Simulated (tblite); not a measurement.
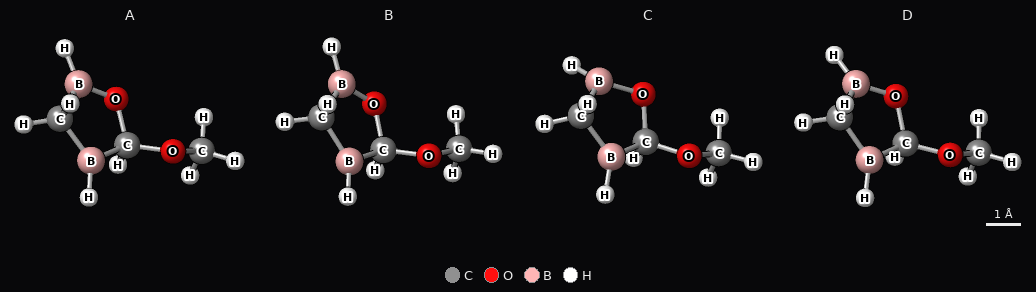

4 geometries from one relaxation of C₃H₈B₂O₂, in shuffled order. A ball-and-stick model, seen at a tilt.

The calculation used tblite, GFN2-xTB geometry optimisation, gas phase. 

Q: Put them in the order of the run, from the start to the converged end.

A: C, D, A, B. They are steps 0, 7, 17, 63, at +1.170 eV, +0.309 eV, +0.051 eV relative to the last. Over 63 geometry steps the energy falls by 1.170 eV. An H atom moves most after the best rigid fit: 0.85 Å. By element the largest moves are H 0.85 Å, O 0.50 Å, C 0.26 Å, B 0.18 Å. Near-neighbour distances that change, for instance: B–O 1.478 → 1.332 Å, B–C 1.569 → 1.603 Å, C–H 1.122 → 1.093 Å, C–O 1.414 → 1.438 Å. Among the angles between lasting bonds that change: C–B–H 116.7° → 129.3°, H–C–H 112.8° → 103.6°, C–O–B 105.8° → 113.9°. Groups turn about C–O by about 20°.

The GFN2-xTB geometry optimisation behind this (15 atoms in its input) took 0.51 s on one thread of Arm Neoverse N1, with a peak memory of 0.18 GiB. The host was shared with other jobs.
